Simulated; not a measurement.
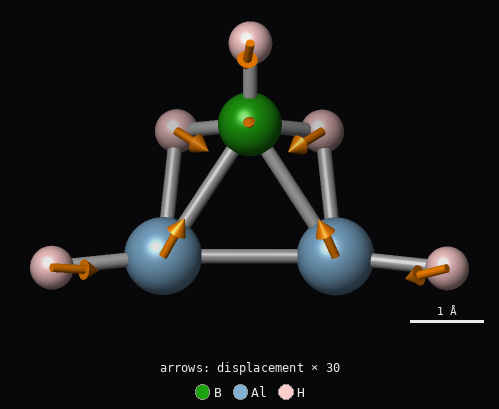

A relaxation of Al₂BH₅. The starting structure is drawn; orange arrows show the displacements, 30 times their true length. The two geometries are superimposed by the best rigid fit.

The picture is a ball-and-stick view, seen face on.

Level of theory: RKS PBE0-D4/def2-TZVP. Settings: force threshold 0.005 eV/Å; at most 200 steps.

Describe the change and its energy.

The largest move after the best rigid fit is that of an H atom, 0.025 Å. Largest moves by element: H 0.025 Å, Al 0.021 Å, B 0.005 Å. Some distances before and after: Al–H 1.849 → 1.823 Å, B–H 1.217 → 1.195 Å, Al–B 2.171 → 2.153 Å, Al–Al 2.368 → 2.350 Å. The energy falls by 0.018 eV in 3 geometry steps. The largest force component goes from 0.35 to 0.0047 eV/Å. The run took 8.5 s on 2 threads of Intel Xeon Platinum 8488C (shared host).
